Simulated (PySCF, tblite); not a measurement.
# C₃H₅BF₄: geometry, infrared bands and NMR shifts

What infrared bands and NMR shifts should C₃H₅BF₄ (`FB(F)CCC(F)F`) show?

Programs: tblite 0.8.0 and PySCF 2.14.0, with density-fitted response routines of our own. Each step states its level of theory. These are calculated values for one molecule in the gas phase, unless marked as measured. Atoms are numbered from 0 throughout.

## Step 1: Starting geometry

13 atoms, charge 0, multiplicity 1; geometry from: force field or distance geometry start.

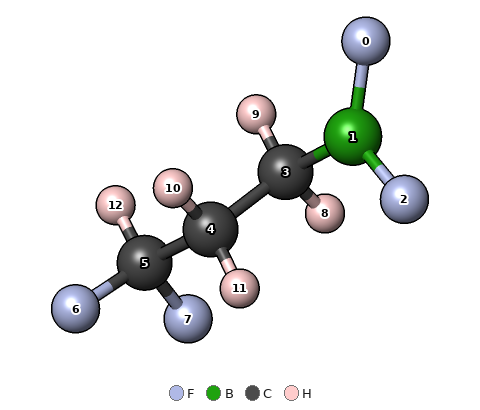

The starting geometry (fluorine light blue, boron green, carbon dark grey, hydrogen pink), atoms numbered; sticks join atoms by distance.

## Step 2: Relaxing the molecule with GFN2-xTB

What the job is given:

```
{"job": {"kind": "relax", "xc": "GFN2-xTB", "basis": "xTB"}, "charge": 0, "multiplicity": 1}
F      3.159000     0.743600    -0.051700
B      2.103300    -0.211300     0.213300
F      2.366000    -1.304200     1.147900
C      0.699500    -0.092800    -0.523400
C     -0.438700     0.087000     0.502200
C     -1.794100     0.221500    -0.209400
F     -2.774200     0.467300     0.728600
F     -2.087000    -0.938900    -0.882900
H      0.542800    -1.030700    -1.103400
H      0.729900     0.763600    -1.206900
H     -0.258700     1.007300     1.091500
H     -0.480800    -0.782700     1.191100
H     -1.771400     1.070800    -0.914900
```

Command:

```console
OMP_NUM_THREADS=1 python probes_run.py task.json out
```

This one command runs all jobs of the session in turn.

The log of the run:

```text
step      E/eV     max force
  0    -794.89436    3.918
  1    -795.37149    2.602
  2    -795.50322    3.429
  3    -795.61124    0.662
  4    -795.63208    0.397
  5    -795.64557    0.178
  6    -795.64729    0.116
  7    -795.65009    0.092
  8    -795.65059    0.083
  9    -795.65151    0.069
 10    -795.65187    0.053
 11    -795.65213    0.035
 12    -795.65225    0.026
 13    -795.65237    0.030
 14    -795.65252    0.035
 15    -795.65271    0.040
 16    -795.65292    0.039
 17    -795.65316    0.040
 18    -795.65344    0.051
 19    -795.65377    0.048
 20    -795.65415    0.056
 21    -795.65455    0.061
 22    -795.65500    0.059
 23    -795.65568    0.086
 24    -795.65680    0.111
 25    -795.65838    0.137
 26    -795.66020    0.113
 27    -795.66178    0.105
 28    -795.66279    0.114
 29    -795.66296    0.246
 30    -795.66469    0.088
 31    -795.66578    0.065
 32    -795.66754    0.061
 33    -795.66800    0.068
 34    -795.66944    0.058
 35    -795.67045    0.068
 36    -795.67150    0.068
 37    -795.67207    0.146
 38    -795.67273    0.071
 39    -795.67331    0.065
 40    -795.67438    0.059
 41    -795.67488    0.055
 42    -795.67559    0.058
 43    -795.67608    0.057
 44    -795.67637    0.065
 45    -795.67657    0.068
 46    -795.67682    0.040
 47    -795.67709    0.028
 48    -795.67732    0.029
 49    -795.67754    0.032
 50    -795.67780    0.040
 51    -795.67809    0.046
 52    -795.67836    0.046
 53    -795.67863    0.039
 54    -795.67899    0.052
 55    -795.67937    0.050
 56    -795.67961    0.105
 57    -795.68001    0.053
 58    -795.68030    0.044
 59    -795.68058    0.049
 60    -795.68101    0.055
 61    -795.68142    0.043
 62    -795.68177    0.040
 63    -795.68201    0.032
 64    -795.68219    0.036
 65    -795.68236    0.039
 66    -795.68255    0.043
 67    -795.68278    0.045
 68    -795.68303    0.039
 69    -795.68328    0.041
 70    -795.68355    0.048
 71    -795.68384    0.046
 72    -795.68409    0.053
 73    -795.68429    0.050
 74    -795.68445    0.036
 75    -795.68461    0.038
 76    -795.68480    0.044
 77    -795.68504    0.048
 78    -795.68527    0.049
 79    -795.68550    0.046
 80    -795.68579    0.044
 81    -795.68618    0.042
 82    -795.68658    0.047
 83    -795.68683    0.037
 84    -795.68695    0.026
 85    -795.68687    0.095
 86    -795.68706    0.021
 87    -795.68709    0.017
 88    -795.68716    0.022
 89    -795.68719    0.015
 90    -795.68724    0.024
 91    -795.68733    0.035
 92    -795.68738    0.019
 93    -795.68742    0.010
```

Relaxation path: (not every step is listed)

| step | energy from step 0 (eV) | largest force (eV/Å) |
| --- | --- | --- |
| 0 | 0.0000 | 3.9180 |
| 1 | -0.4771 | 2.6018 |
| 2 | -0.6089 | 3.4285 |
| 3 | -0.7169 | 0.6621 |
| 4 | -0.7377 | 0.3971 |
| 5 | -0.7512 | 0.1779 |
| 6 | -0.7529 | 0.1159 |
| 7 | -0.7557 | 0.0922 |
| 8 | -0.7562 | 0.0835 |
| 16 | -0.7586 | 0.0395 |
| 24 | -0.7624 | 0.1107 |
| 32 | -0.7732 | 0.0606 |
| 40 | -0.7800 | 0.0591 |
| 48 | -0.7830 | 0.0292 |
| 56 | -0.7853 | 0.1048 |
| 64 | -0.7878 | 0.0357 |
| 72 | -0.7897 | 0.0528 |
| 80 | -0.7914 | 0.0442 |
| 88 | -0.7928 | 0.0219 |
| 89 | -0.7928 | 0.0150 |
| 90 | -0.7929 | 0.0241 |
| 91 | -0.7930 | 0.0347 |
| 92 | -0.7930 | 0.0187 |
| 93 | -0.7931 | 0.0100 |

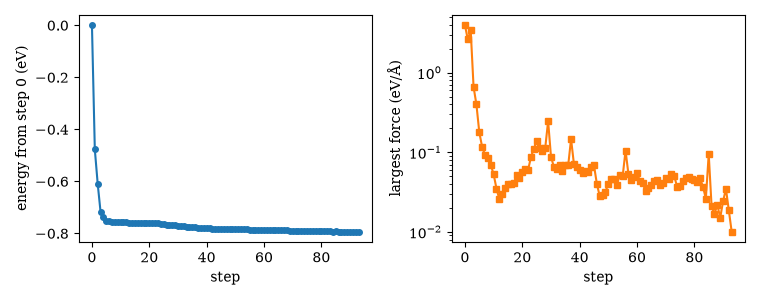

Energy and largest force along the relaxation.

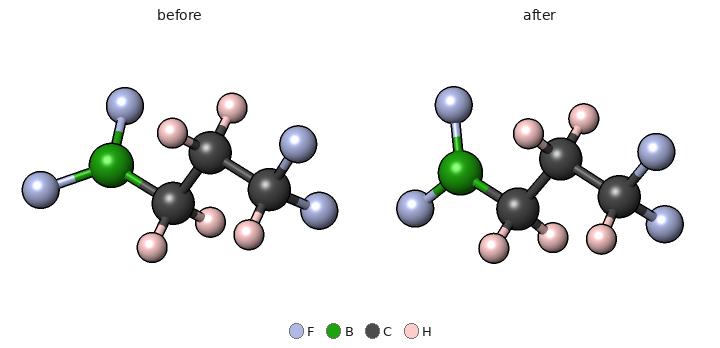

Before and after, at one scale.

Close pairs (by a distance rule), those that changed most:

| bond | before (Å) | after (Å) | change (Å) |
| --- | --- | --- | --- |
| B1–F2 | 1.462 | 1.315 | -0.147 |
| F0–B1 | 1.448 | 1.315 | -0.133 |
| C5–F6 | 1.379 | 1.355 | -0.024 |
| C3–H8 | 1.114 | 1.095 | -0.019 |
| C4–H11 | 1.110 | 1.091 | -0.019 |
| C4–H10 | 1.108 | 1.090 | -0.017 |
| C5–F7 | 1.373 | 1.357 | -0.017 |
| C4–C5 | 1.537 | 1.521 | -0.016 |

The final coordinates are the input of the step that follows.

## Step 3: Infrared spectrum with GFN2-xTB

What the job is given:

```
{"job": {"kind": "ir", "xc": "GFN2-xTB", "basis": "xTB"}, "charge": 0, "multiplicity": 1}
F      3.255397    -0.179013    -0.473002
B      2.132140    -0.231605     0.209390
F      2.286504    -0.527298     1.481145
C      0.725521     0.029918    -0.461907
C     -0.448184     0.063710     0.521701
C     -1.776183     0.184103    -0.209075
F     -2.804300     0.227663     0.671893
F     -1.997140    -0.902007    -0.991642
H      0.543351    -0.757999    -1.199646
H      0.757497     0.961614    -1.032459
H     -0.359008     0.909027     1.204709
H     -0.470042    -0.852199     1.114444
H     -1.849941     1.074571    -0.853279
```

The log of the run:

```text
mode    cm-1     km/mol
  1      26.5      0.88
  2      62.2      6.94
  3      95.5      1.01
  4      98.8      3.54
  5     207.7      2.16
  6     299.4      0.79
  7     388.8     15.04
  8     429.8     14.82
  9     442.9     44.46
 10     495.3      3.26
 11     533.3     14.61
 12     746.9     77.36
 13     775.5      2.30
 14     887.0     81.16
 15     987.7      2.50
 16    1035.2    160.44
 17    1084.4      4.29
 18    1105.5     88.03
 19    1136.0     51.49
 20    1204.9     38.65
 21    1237.7      5.68
 22    1257.4     99.42
 23    1279.6     72.67
 24    1288.3    358.07
 25    1305.9    308.02
 26    1352.2     28.61
 27    1448.9     12.27
 28    1460.2      8.47
 29    2882.6     36.70
 30    2954.9      6.43
 31    2981.3     11.73
 32    3007.4     15.03
 33    3014.1     11.55
```

Which atoms move in the most intense modes:

| cm⁻¹ | km/mol | atoms |
| --- | --- | --- |
| 747 | 77.4 | H8 19 %, H9 19 %, B1 16 %, C3 14 % |
| 887 | 81.2 | C4 22 %, H10 19 %, F7 18 % |
| 1035 | 160.4 | C5 58 %, F6 25 % |
| 1106 | 88.0 | C5 42 %, H12 18 %, C4 12 % |
| 1257 | 99.4 | H12 39 %, B1 27 %, H10 12 % |
| 1280 | 72.7 | H12 58 %, B1 13 %, C5 10 % |
| 1288 | 358.1 | B1 48 %, H12 19 %, F2 15 % |
| 1306 | 308.0 | B1 32 %, H12 21 % |

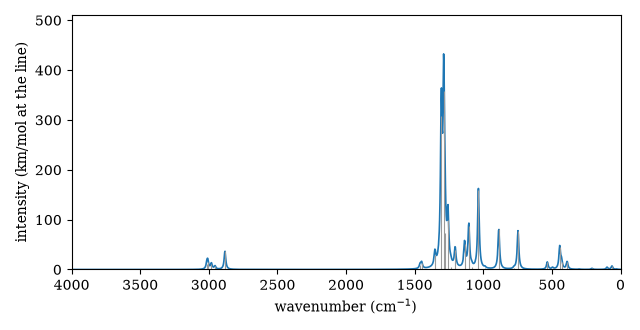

The infrared spectrum from these modes, unscaled. Lines are broadened to a width of 14 cm⁻¹ (Lorentzian).

## Step 4: Nuclear shieldings: PBE0/pcSseg-1

Settings changed since step 3:

```diff
@@ -1,2 +1,2 @@
-{"job": {"kind": "ir", "xc": "GFN2-xTB", "basis": "xTB"}, "charge": 0, "multiplicity": 1}
+{"job": {"kind": "nmr", "xc": "PBE0", "basis": "pcSseg-1"}, "charge": 0, "multiplicity": 1}
 F      3.255397    -0.179013    -0.473002
```

With the program's defaults for keys left out, this is: GIAO PBE0/pcSseg-1 NMR shielding, non-relativistic, gas phase.

The log of the run:

```text
coarse grid: 11792 points
cycle   1  E = -540.8971346286  dE =  9.456e-01  |g| = 8.822e-01  |ddm| = 3.035e+00
cycle   2  E = -540.7965129189  dE =  1.006e-01  |g| = 1.240e+00  |ddm| = 1.090e+00
cycle   3  E = -541.0229626836  dE = -2.264e-01  |g| = 6.735e-02  |ddm| = 6.477e-01
cycle   4  E = -541.0237099133  dE = -7.472e-04  |g| = 3.374e-02  |ddm| = 6.712e-02
cycle   5  E = -541.0239683130  dE = -2.584e-04  |g| = 3.691e-03  |ddm| = 2.701e-02
cycle   6  E = -541.0239706359  dE = -2.323e-06  |g| = 1.234e-03  |ddm| = 3.110e-03
final grid: 118112 points
cycle   7  E = -541.0927060121  dE = -7.247e-05  |g| = 8.167e-03  |ddm| = 2.262e-02
cycle   8  E = -541.0926980143  dE =  7.998e-06  |g| = 1.081e-02  |ddm| = 1.176e-02
cycle   9  E = -541.0927189746  dE = -2.096e-05  |g| = 8.546e-04  |ddm| = 6.570e-03
cycle  10  E = -541.0927190831  dE = -1.084e-07  |g| = 2.508e-04  |ddm| = 7.182e-04
cycle  11  E = -541.0927190933  dE = -1.024e-08  |g| = 5.773e-05  |ddm| = 1.622e-04
cycle  12  E = -541.0927190940  dE = -6.426e-10  |g| = 1.571e-05  |ddm| = 4.641e-05
converged SCF energy = -541.0927190940

GIAO shielding tensors (ppm)
atom      isotropic    diamagn.    paramagn.     s11        s22        s33       span
  0 F      237.311     465.545    -228.234     57.275    290.950    363.709    306.434
  1 B       71.642     192.145    -120.502     45.309     79.407     90.211     44.901
  2 F      240.083     469.098    -229.015     52.118    291.216    376.916    324.797
  3 C      177.621     255.321     -77.700    170.161    172.426    190.277     20.116
  4 C      154.480     250.715     -96.235    138.470    150.214    174.758     36.288
  5 C       62.769     240.184    -177.415     42.475     68.162     77.668     35.193
  6 F      304.399     469.758    -165.359    203.575    334.984    374.639    171.064
  7 F      316.984     473.178    -156.194    227.218    340.769    382.966    155.748
  8 H       30.390      31.433      -1.043     25.030     30.653     35.486     10.456
  9 H       30.740      31.636      -0.896     25.978     29.630     36.612     10.634
 10 H       29.976      31.330      -1.354     25.292     29.788     34.847      9.555
 11 H       29.698      31.262      -1.564     25.297     30.102     33.696      8.399
 12 H       25.763      28.333      -2.571     23.454     25.001     28.833      5.378
```

Wall time 37 s (1 thread of Arm Neoverse N1, shared host); peak memory 0.73 GiB.

The references, computed at this level on geometries of the same kind, shield at (ppm): ¹H TMS 31.72, ¹³C TMS 186.9, ¹⁹F CFCl3 170.9, ¹¹B BF3·OEt2 100.1. Their shielding less the atom's gives the shift. The references are single molecules in the gas phase, so shifts against H2O, NH3, PH3, H3PO4 or CFCl3 are not on the usual liquid scales and can be off by tens of ppm. Atoms listed in one row are averaged.

| atoms | environment | σ (ppm) | δ (ppm) | δ scaled to CDCl3 |
| --- | --- | --- | --- | --- |
| C5 | sp3 CH bonded to 2 F | 62.8 | 124.2 | 119.3 |
| C4 | sp3 CH2 | 154.5 | 32.4 | 29.8 |
| C3 | sp3 CH2 bonded to B | 177.6 | 9.3 | 7.2 |
| H12 | hydrogen on an sp3 CH bonded to 2 F | 25.76 | 5.95 | 5.72 |
| H10, H11 | hydrogen on an sp3 CH2 | 29.84 | 1.88 | 1.88 |
| H8, H9 | hydrogen on an sp3 CH2 bonded to B | 30.57 | 1.15 | 1.19 |
| F0, F2 | fluorine bonded to B | 238.7 | -67.8 | – |
| F6, F7 | fluorine of a CF2 group | 310.7 | -139.7 | – |
| B1 | boron bonded to C, 2 F | 71.6 | 28.4 | – |

The scaled column applies a straight-line fit of computed shieldings to shifts measured in CDCl3, and one for carbons that bear F (root-mean-square error 0.16 ppm for H, 1.9 ppm for C).

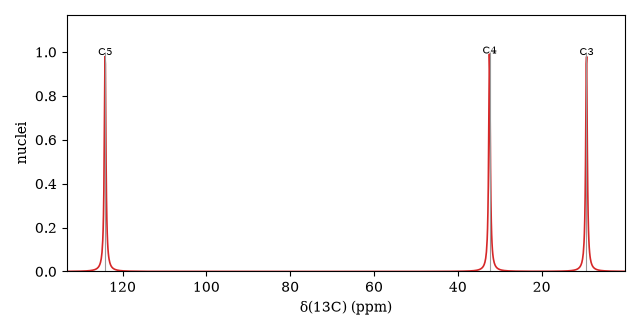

¹³C lines at the computed shifts, without couplings. Lines are broadened to a width of 0.46 ppm (Lorentzian).

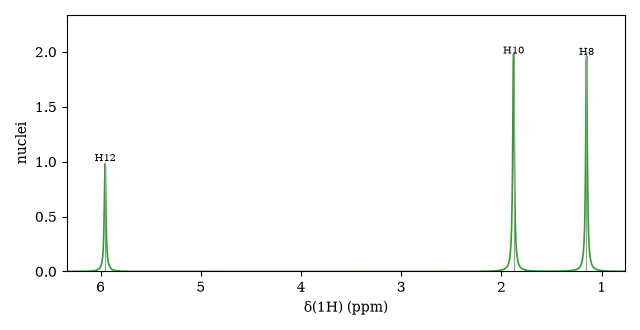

¹H lines at the computed shifts, without couplings. Lines are broadened to a width of 0.02 ppm (Lorentzian).

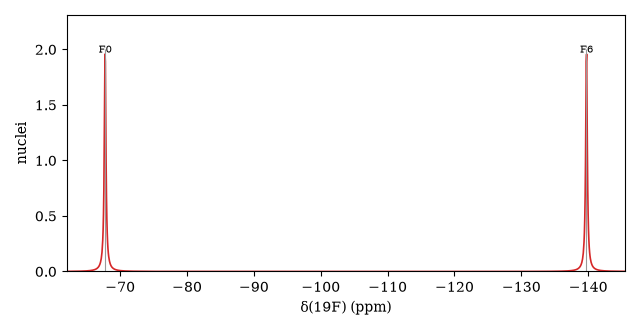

¹⁹F lines at the computed shifts, without couplings. Lines are broadened to a width of 0.29 ppm (Lorentzian).

Charges from the same density, by scheme (e):

| atoms | Mulliken | IAO | Hirshfeld | ESP fit |
| --- | --- | --- | --- | --- |
| F0, F2 | -0.28 | -0.31 | -0.14 | -0.34 |
| B1 | 0.77 | 0.75 | 0.33 | 0.86 |
| C3 | -0.53 | -0.46 | -0.15 | -0.44 |
| C4 | -0.29 | -0.28 | -0.09 | -0.03 |
| C5 | 0.52 | 0.45 | 0.15 | 0.39 |
| F6, F7 | -0.30 | -0.31 | -0.11 | -0.24 |

ESP fit charges:

F0 -0.34; B1 0.86; F2 -0.33; C3 -0.44; C4 -0.03; C5 0.39; F6 -0.25; F7 -0.23; H8 0.11; H9 0.10; H10 0.04; H11 0.07; H12 0.06

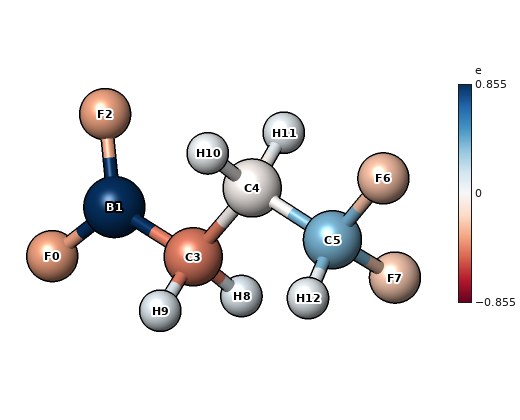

ESP fit charges, as colours on the atoms.

Mayer bond orders: F0–B1 1.13, B1–F2 1.12, B1–C3 0.98, C3–C4 1.00, C4–C5 1.02, C5–F6 0.96, C5–F7 0.95.

Orbitals, density, ELF and potential are computed afterwards from the orbital file.

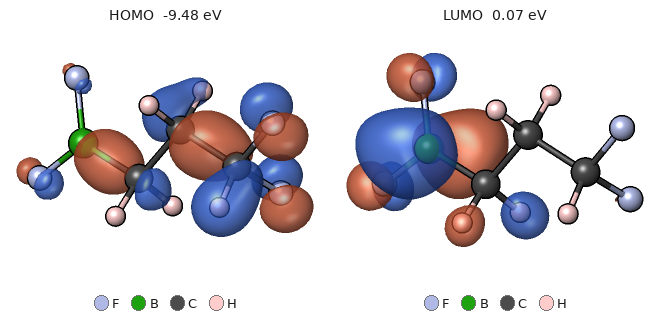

Frontier orbitals at PBE0/pcSseg-1; each surface holds 70 % of the orbital's density, blue and red mark the sign.

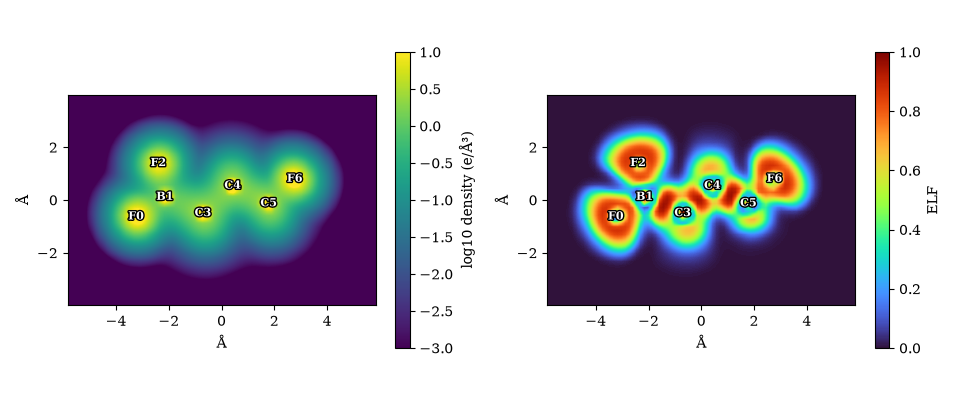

Density (left) and ELF (right) in a plane through or near 7 of the atoms.

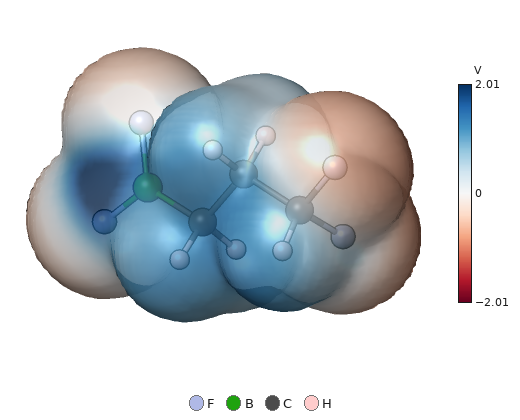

The potential that a unit positive charge feels on the 0.002 e/bohr³ surface, from -0.84 V near F6 to 2.01 V near B1.

## Step 5: What came out

```
                                                                 quantity                  value
                                strongest single infrared mode (GFN2-xTB)  1288 cm⁻¹, 358 km/mol
                                             zero-point energy (GFN2-xTB)          53.6 kcal/mol
                                   ¹³C shifts against TMS (PBE0/pcSseg-1)   124.2, 32.4, 9.3 ppm
   ¹H shifts against TMS (PBE0/pcSseg-1, means over atoms taken as alike)   5.95, 1.88, 1.15 ppm
¹⁹F shifts against CFCl3 (PBE0/pcSseg-1, means over atoms taken as alike)      -67.8, -139.7 ppm
                              ¹¹B shifts against BF3·OEt2 (PBE0/pcSseg-1)               28.4 ppm
                                    surface potential, least and greatest     -0.84 V and 2.01 V
```

In words: Over 93 steps the energy fell by 0.793 eV; of the close pairs, B1–F2 changed most, 1.462 to 1.315 Å. No mode is imaginary among the 33: a minimum at this level. The strongest single mode, at 1288 cm⁻¹, is spread over several atoms, B1, H12, F2 among them. Unscaled tight-binding wavenumbers are off by several per cent, some by more. Its intensities can rank the bands wrongly. The most deshielded hydrogen is H12 (hydrogen on an sp3 CH bonded to 2 F), at 5.95 ppm: its carbon carries F, which withdraws density. At PBE0/pcSseg-1: The widest tensor belongs to F0, F2: span 316 ppm, with a paramagnetic part of -229 ppm.
